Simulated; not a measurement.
# The network of 69SiO₂–10CaO–10Na₂O–10BaO (mol %) glass

A 69SiO₂–10CaO–10Na₂O–10BaO (mol %) glass at 2.98 g/cm³. 81 atoms were held at 4000 K as a melt, then quenched to 300 K at 8 K/ps, with the pair potential of Pedone and co-workers (2006); the structure is a snapshot at 300 K.

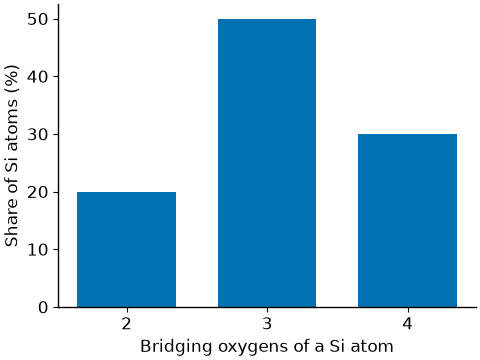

All 20 Si atoms have four oxygen neighbours. Bonds to Ca, Na and Ba aren't counted here. An oxygen bridges where it is bound to two or more Si atoms: 31 of the 49 oxygens do, 18 hang on one such atom. On average a Si atom has 3.10 bridging oxygens. The composition alone fixes this mean: with 49 oxygens for 20 fourfold Si atoms and no oxygen left over, it has to be 8 − 2 × 49/20 = 3.10. The spread about it is the melt's doing. Neighbouring units (each a Si atom with its oxygens) share one corner each, never an edge.

Unless a measurement is named, the values are calculated.

Run time: 9.9 s on 4 threads of Arm Neoverse V1, shared host (SCF, PBE, Ba3Na6Ca3Si20O49, 81 atoms, k-mesh 1×1×1, cutoff 420 eV).
